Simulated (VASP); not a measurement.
## Workfunction calculation, with input and output: Cu (part 1 of 2)

System: Cu (slab, 9 atoms in the cell).
Method: Kohn-Sham DFT of a periodic cell, PBE, VASP PAW PBE potentials, recommended, no spin polarisation (VASP 6.6.1).

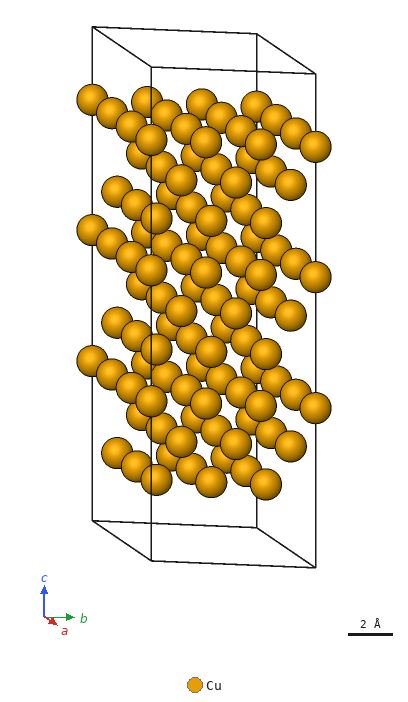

The input geometry (spheres-only view of the 3 × 3 repeat of the cell, with the vacuum cut short, seen slightly off an axis).

**INCAR**
```
SYSTEM = Cu
ALGO = Normal
EDIFF = 1E-7
ENCUT = 520
GGA = PE
ISIF = 2
ISMEAR = 1
KPAR = 8
LASPH = .True.
LCHARG = .True.
LREAL = .False.
LVACPOTAV = .True.
LVHAR = .True.
LWAVE = .False.
NELM = 80
PREC = Accurate
SIGMA = 0.2
```

**KPOINTS**
```
k-points
0
Gamma
  18 18 1
  0 0 0
```

**POSCAR**
```
Cu                                      
1.0
    2.5703331496      0.0000000000      0.0000000000
    1.2851665748      2.2259738038      0.0000000000
    0.0000000000      0.0000000000     31.7893458280
  Cu            
     9
Direct
     0.3333333332999970    0.3333333332999970    0.2373042973826849
     0.6666666667000030    0.6666666667000030    0.3026219782776075
     0.0000000000000000    0.0000000000000000    0.3682242322596425
     0.3333333332999970    0.3333333332999970    0.4340392655984877
     0.6666666667000030    0.6666666667000030    0.5000000000000000
     0.0000000000000000    0.0000000000000000    0.5659607344015121
     0.3333333332999970    0.3333333332999970    0.6317757677403573
     0.6666666667000030    0.6666666667000030    0.6973780217223926
     0.0000000000000000    0.0000000000000000    0.7626957026173150
```

Run on 8 threads of AMD EPYC (Zen 5), 450 GiB of memory available, shared host.

Run as:
```bash
cat potpaw_PBE.64/Cu/POTCAR > POTCAR
mpirun -np 8 vasp_std > vasp.out
```

**OSZICAR**
```
N       E                     dE             d eps       ncg     rms          rms(c)
DAV:   1     0.942684334330E+03    0.94268E+03   -0.43787E+04  4374   0.256E+03
DAV:   2     0.936270250422E+02   -0.84906E+03   -0.82543E+03  4366   0.497E+02
DAV:   3    -0.347495563852E+02   -0.12838E+03   -0.11904E+03  4420   0.237E+02
DAV:   4    -0.402144678629E+02   -0.54649E+01   -0.53871E+01  4891   0.676E+01
DAV:   5    -0.403413528170E+02   -0.12688E+00   -0.12666E+00  5105   0.880E+00    0.226E+01
DAV:   6    -0.360686685902E+02    0.42727E+01   -0.92464E+01  4722   0.132E+02    0.121E+01
DAV:   7    -0.326421821601E+02    0.34265E+01   -0.17077E+01  5148   0.707E+01    0.329E+00
DAV:   8    -0.326777570803E+02   -0.35575E-01   -0.54301E+00  5454   0.576E+01    0.162E+00
DAV:   9    -0.326955630105E+02   -0.17806E-01   -0.97029E-01  5008   0.117E+01    0.195E+00
DAV:  10    -0.326359220857E+02    0.59641E-01   -0.13162E-01  5238   0.114E+01    0.111E+00
DAV:  11    -0.326182175417E+02    0.17705E-01   -0.10766E-01  6009   0.675E+00    0.237E-01
DAV:  12    -0.326216978563E+02   -0.34803E-02   -0.52465E-02  4941   0.260E+00    0.263E-01
DAV:  13    -0.326207520728E+02    0.94578E-03   -0.34105E-03  4898   0.110E+00    0.173E-01
DAV:  14    -0.326201921411E+02    0.55993E-03   -0.47767E-03  5169   0.118E+00    0.101E-01
DAV:  15    -0.326198799097E+02    0.31223E-03   -0.16208E-03  5032   0.806E-01    0.815E-02
DAV:  16    -0.326198086352E+02    0.71275E-04   -0.26333E-04  4992   0.385E-01    0.540E-02
DAV:  17    -0.326197534963E+02    0.55139E-04   -0.26827E-04  4866   0.254E-01    0.138E-02
DAV:  18    -0.326198049376E+02   -0.51441E-04   -0.25184E-04  4868   0.204E-01    0.405E-02
DAV:  19    -0.326198103277E+02   -0.53901E-05   -0.17861E-04  4728   0.229E-01    0.103E-02
DAV:  20    -0.326198249738E+02   -0.14646E-04   -0.24699E-05  5255   0.120E-01    0.590E-03
DAV:  21    -0.326198480846E+02   -0.23111E-04   -0.84759E-06  4713   0.397E-02    0.530E-03
DAV:  22    -0.326198592156E+02   -0.11131E-04   -0.42565E-06  4809   0.491E-02    0.295E-03
DAV:  23    -0.326198706624E+02   -0.11447E-04   -0.77923E-06  4738   0.412E-02    0.616E-03
DAV:  24    -0.326198783865E+02   -0.77242E-05   -0.47186E-06  4742   0.313E-02    0.132E-03
DAV:  25    -0.326198821724E+02   -0.37858E-05   -0.22997E-07  3045   0.111E-02    0.330E-04
DAV:  26    -0.326198871861E+02   -0.50138E-05   -0.17805E-07  2777   0.478E-03    0.623E-04
DAV:  27    -0.326198880037E+02   -0.81752E-06   -0.71819E-08  2651   0.462E-03    0.103E-04
DAV:  28    -0.326198882040E+02   -0.20030E-06   -0.19481E-08  2592   0.903E-04    0.101E-04
DAV:  29    -0.326198882459E+02   -0.41911E-07   -0.41787E-09  2641   0.886E-04
   1 F= -.32619888E+02 E0= -.32617362E+02  d E =-.757999E-02
```

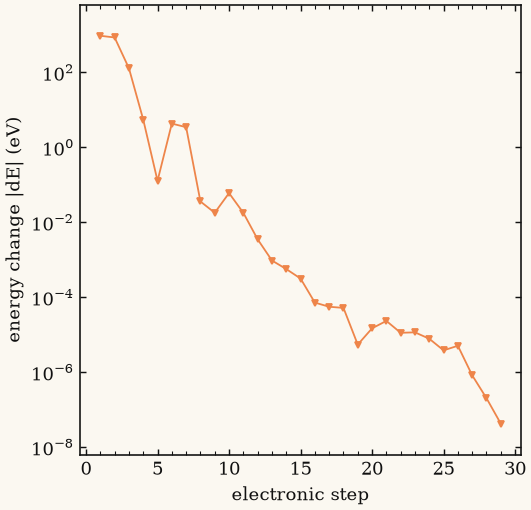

Convergence of the self-consistent field: energy change |dE| against the electronic step. It takes 29 electronic steps. The density is held fixed in the first few steps, and dE rises again when its update begins.

**Parts of OUTCAR**
```
SYSTEM = Cu
   EDIFF = 1E-7
   ENCUT = 520
   GGA = PE
   ISIF = 2
   ISMEAR = 1
   LASPH = .True.
   LREAL = .False.
   NELM = 80
   PREC = Accurate

 ion  position               nearest neighbor table
   1  0.333  0.333  0.237-   2 2.55   2 2.55   2 2.55
   2  0.667  0.667  0.303-   1 2.55   1 2.55   1 2.55   3 2.56   3 2.56   3 2.56
   3  0.000  0.000  0.368-   2 2.56   2 2.56   2 2.56   4 2.57   4 2.57   4 2.57
   4  0.333  0.333  0.434-   3 2.57   3 2.57   3 2.57   5 2.57   5 2.57   5 2.57
   5  0.667  0.667  0.500-   4 2.57   6 2.57   4 2.57   6 2.57   6 2.57   4 2.57
   6  0.000  0.000  0.566-   7 2.57   7 2.57   7 2.57   5 2.57   5 2.57   5 2.57
   7  0.333  0.333  0.632-   8 2.56   8 2.56   8 2.56   6 2.57   6 2.57   6 2.57
   8  0.667  0.667  0.697-   9 2.55   9 2.55   9 2.55   7 2.56   7 2.56   7 2.56
   9  0.000  0.000  0.763-   8 2.55   8 2.55   8 2.55

  LATTYP: Found a hexagonal cell.
 ALAT       =     2.5703331496
 C/A-ratio  =    12.3677920243

  Lattice vectors:

 A1 = (  -1.2851665748,  -2.2259738038,   0.0000000000)
 A2 = (   2.5703331496,   0.0000000000,   0.0000000000)
 A3 = (   0.0000000000,   0.0000000000,  31.7893458280)

Analysis of symmetry for initial positions (statically):
=====================================================================
 Subroutine PRICEL returns:
 Original cell was already a primitive cell.

 Routine SETGRP: Setting up the symmetry group for a
 hexagonal supercell.

 Subroutine GETGRP returns: Found 12 space group operations
 (whereof  6 operations were pure point group operations)
 out of a pool of 24 trial point group operations.

The static configuration has the point symmetry C_3v.
 The point group associated with its full space group is D_3d.

Analysis of symmetry for dynamics (positions and initial velocities):
=====================================================================
 Subroutine PRICEL returns:
 Original cell was already a primitive cell.

 Routine SETGRP: Setting up the symmetry group for a
 hexagonal supercell.

 Subroutine GETGRP returns: Found 12 space group operations
 (whereof  6 operations were pure point group operations)
 out of a pool of 24 trial point group operations.

The dynamic configuration has the point symmetry C_3v.
 The point group associated with its full space group is D_3d.

 Subroutine INISYM returns: Found 12 space group operations
 (whereof  6 operations are pure point group operations),
 and found     1 'primitive' translations

----------------------------------------------------------------------------------------

                                     Primitive cell

  volume of cell :     181.8826

  direct lattice vectors                    reciprocal lattice vectors
     2.570333150  0.000000000  0.000000000     0.389054625 -0.224620793  0.000000000
     1.285166575  2.225973804  0.000000000     0.000000000  0.449241585  0.000000000
     0.000000000  0.000000000 31.789345828     0.000000000  0.000000000  0.031457080

  length of vectors
     2.570333150  2.570333150 31.789345828     0.449241585  0.449241585  0.031457080

  position of ions in fractional coordinates (direct lattice)
     0.333333333  0.333333333  0.237304297
     0.666666667  0.666666667  0.302621978
     0.000000000  0.000000000  0.368224232
     0.333333333  0.333333333  0.434039266
     0.666666667  0.666666667  0.500000000
     0.000000000  0.000000000  0.565960734
     0.333333333  0.333333333  0.631775768
     0.666666667  0.666666667  0.697378022
     0.000000000  0.000000000  0.762695703

  ion indices of the primitive-cell ions
   primitive index   ion index
                 1           1
                 2           2
                 3           3
                 4           4
                 5           5
                 6           6
                 7           7
                 8           8
                 9           9

----------------------------------------------------------------------------------------

 KPOINTS: k-points

Automatic generation of k-mesh.
 Grid dimensions read from file:
 generate k-points for:   18   18    1

 Generating k-lattice:

  Cartesian coordinates                     Fractional coordinates (reciprocal lattice)
     0.021614146 -0.012478933  0.000000000     0.055555556  0.000000000  0.000000000
     0.000000000  0.024957866  0.000000000     0.000000000  0.055555556  0.000000000
     0.000000000  0.000000000  0.031457080     0.000000000  0.000000000  1.000000000

  Length of vectors
     0.024957866  0.024957866  0.031457080

  Shift w.r.t. Gamma in fractional coordinates (k-lattice)
     0.000000000  0.000000000  0.000000000

 Subroutine IBZKPT returns following result:
 ===========================================

 Found     37 irreducible k-points:

 Following reciprocal coordinates:
            Coordinates               Weight
  0.000000  0.000000  0.000000      1.000000
  0.055556 -0.000000  0.000000      6.000000
  0.111111 -0.000000  0.000000      6.000000
  0.166667 -0.000000  0.000000      6.000000
  0.222222  0.000000  0.000000      6.000000
  0.277778  0.000000  0.000000      6.000000
  0.333333 -0.000000  0.000000      6.000000
  0.388889  0.000000  0.000000      6.000000
  0.444444  0.000000  0.000000      6.000000
  0.500000  0.000000  0.000000      3.000000
  0.111111  0.055556  0.000000      6.000000
  0.166667  0.055556  0.000000     12.000000
  0.222222  0.055556  0.000000     12.000000
  0.277778  0.055556  0.000000     12.000000
  0.333333  0.055556  0.000000     12.000000
  0.388889  0.055556  0.000000     12.000000
  0.444444  0.055556  0.000000     12.000000
  0.500000  0.055556  0.000000     12.000000
  0.222222  0.111111  0.000000      6.000000
  0.277778  0.111111  0.000000     12.000000
  0.333333  0.111111  0.000000     12.000000
  0.388889  0.111111  0.000000     12.000000
  0.444444  0.111111  0.000000     12.000000
  0.500000  0.111111  0.000000     12.000000
 [... further k-points ...]
   k-points           NKPTS =     37   k-points in BZ     NKDIM =     37   number of bands    NBANDS=     59
   number of dos      NEDOS =    301   number of ions     NIONS =      9
   total plane-waves  NPLWV =  96000
   dimension x,y,z NGX =    20 NGY =   20 NGZ =  240
   dimension x,y,z NGXF=    40 NGYF=   40 NGZF=  480
   ions per type =               9
   NGX,Y,Z   is equivalent  to a cutoff of  12.94, 12.94, 12.55 a.u.
   NGXF,Y,Z  is equivalent  to a cutoff of  25.87, 25.87, 25.10 a.u.
 SYSTEM =  Cu
   PREC   = accura    normal or accurate (medium, high low for compatibility)
   ISTART =      0    job   : 0-new  1-cont  2-samecut
   ICHARG =      2    charge: 1-file 2-atom 10-const
   ISPIN  =      1    spin polarized calculation?
   LNONCOLLINEAR =      F non collinear calculations
   LSORBIT =      F    spin-orbit coupling
   LASPH  =      T    aspherical Exc in radial PAW
   ENCUT  =  520.0 eV  38.22 Ry    6.18 a.u.   4.78  4.78 59.11*2*pi/ulx,y,z
   NELM   =     80;   NELMIN=  2; NELMDL= -5     # of ELM steps
   EDIFF  = 0.1E-06   stopping-criterion for ELM
   LREAL  =      F    real-space projection
   EDIFFG = 0.1E-05   stopping-criterion for IOM
   NSW    =      0    number of steps for IOM
   IBRION =     -1    ionic relax: 0-MD 1-quasi-New 2-CG
   NFREE  =      0    steps in history (QN), initial steepest desc. (CG)
   ISIF   =      2    stress and relaxation
   ISYM   =      2    0-nonsym 1-usesym 2-fastsym
   POTIM  = 0.5000    time-step for ionic-motion
   TEBEG  =    0.0;   TEEND  =   0.0 temperature during run
   PSTRESS=    0.0 pullay stress
   NELECT =      99.0000    total number of electrons
   NUPDOWN=      -1.0000    fix difference up-down
   EMIN   =  10.00;   EMAX   =-10.00  energy-range for DOS
   EFERMI =   0.00;   METHOD = LEGACY
   ISMEAR =     1;   SIGMA  =   0.20  broadening in eV -4-tet -1-fermi 0-gaus
   EFERMI_NEDOS =   21; number of points for ismear=-14 and -15
   IALGO  =     38    algorithm
   IMIX   =      4    mixing-type and parameters
     AMIX     =   0.40;   BMIX     =  1.00
     AMIX_MAG =   1.60;   BMIX_MAG =  1.00
  volume/ion in A,a.u.               =      20.21       136.38
  Fermi-wavevector in a.u.,A,eV,Ry     =   1.336666  2.525932 24.309200  1.786676
  Thomas-Fermi vector in A             =   2.465275
   LORBIT       =      0    0 simple, 1 ext, 2 COOP (PROOUT), +10 PAW based schemes
   GGA     = PE    functional components
   LHFCALC =     F    Hartree Fock is set to
   AEXX    =    0.0000 exact exchange contribution
   IVDW    =     0    specifies the selected vdW correction
   LEPSILON=     F    determine dielectric tensor
   LRPA    =     F    only Hartree local field effects (RPA)
 non-spin polarized calculation
 Methfessel and Paxton  Order N= 1 SIGMA  =   0.20
  energy-cutoff  :      520.00
  volume of cell :      181.88
 maximum number of plane-waves:      4944
   NGX =  9   NGY =  9   NGZ =119

 number of electron      99.0000020 magnetization

 Free energy of the ion-electron system (eV)
  ---------------------------------------------------
  ext. energy  EPLUGINS =         0.00000000
  ---------------------------------------------------
  free energy    TOTEN  =       -32.61988825 eV

  energy without entropy =      -32.61230826  energy(sigma->0) =      -32.61736158

 E-fermi :   2.4909     XC(G=0):  -8.0573     alpha+bet : -7.8451

 val. band max:        2.4871534575   @ k =   0.4444   0.0556   0.0000
 cond. band min:       2.5034929848   @ k =   0.4444   0.2222   0.0000
 fundamental gap:      0.0163395273
 Fermi energy:         2.4909029938
```

The VASP run behind this took 87 s on 8 MPI ranks of AMD EPYC 9R45 (Zen 5). The machine was shared with other jobs.
